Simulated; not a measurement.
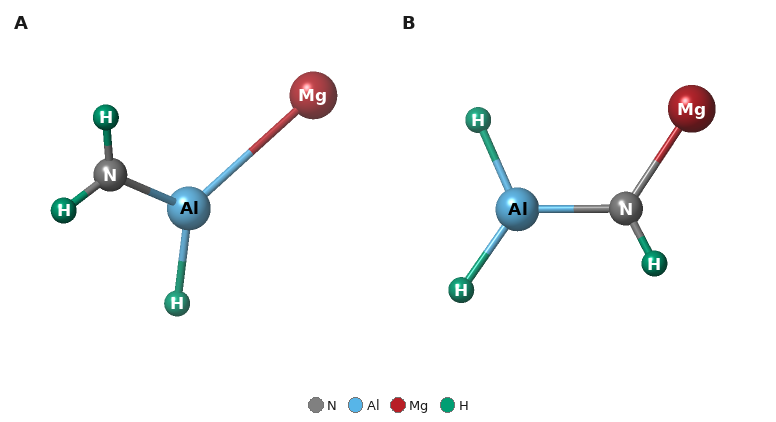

2 stationary structures of one formula. Charge 0, doublet. Geometries: PBE0-D4/def2-TZVP. Electronic energies: UHF-CCSD(T) (frozen core)/def2-TZVPP, without zero-point energy. No frequency run is at hand to confirm each as a minimum.

> Which is lowest in energy, and by how much?

B is lowest (Cs); A lies 0.444 eV above it (Cs).

Timing: of two timed runs behind this (CCSD(T)/def2-TZVPP; inputs of 6 atoms), the shorter took 75 s of wall time and the longer 80 s, on 2 threads of Arm Neoverse V1. The hosts were shared, and the program was a development build.
